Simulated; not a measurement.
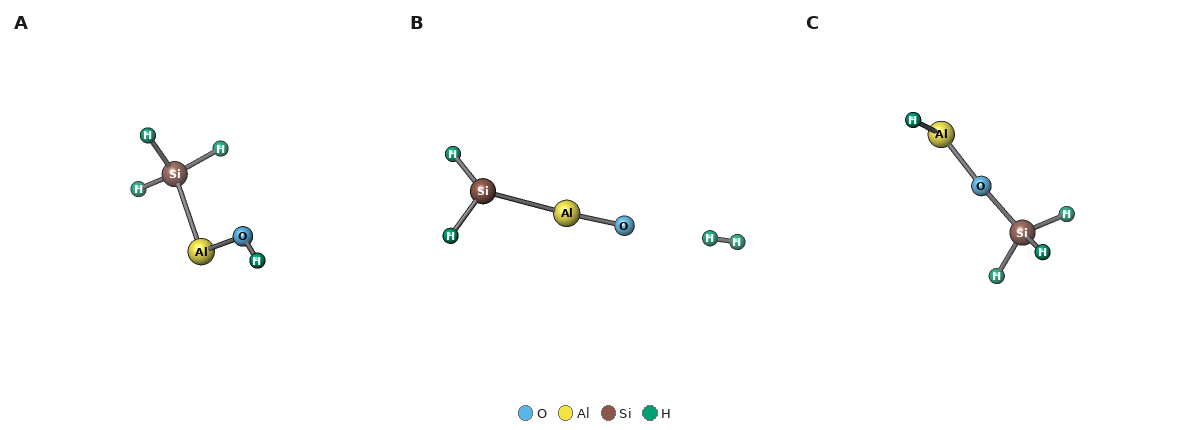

3 stationary structures of one formula. State: neutral, doublet. Geometries: PBE0-D4/def2-TZVP. Electronic energies: UHF-CCSD(T) (frozen core)/def2-TZVPP, without zero-point energy. No frequency run is at hand to confirm each as a minimum. Each is one conformer, not always the lowest.

Rank them by energy, lowest first.

C is lowest; A lies 0.930 eV above it (Cs), B lies 3.435 eV above it.

Timing: 3 timed runs behind this (CCSD(T)/def2-TZVPP; inputs of 7 atoms) needed 48 to 68 s of wall time each, on 2 threads of Intel Xeon 6975P-C. The hosts were shared with other jobs. The program was a development build.
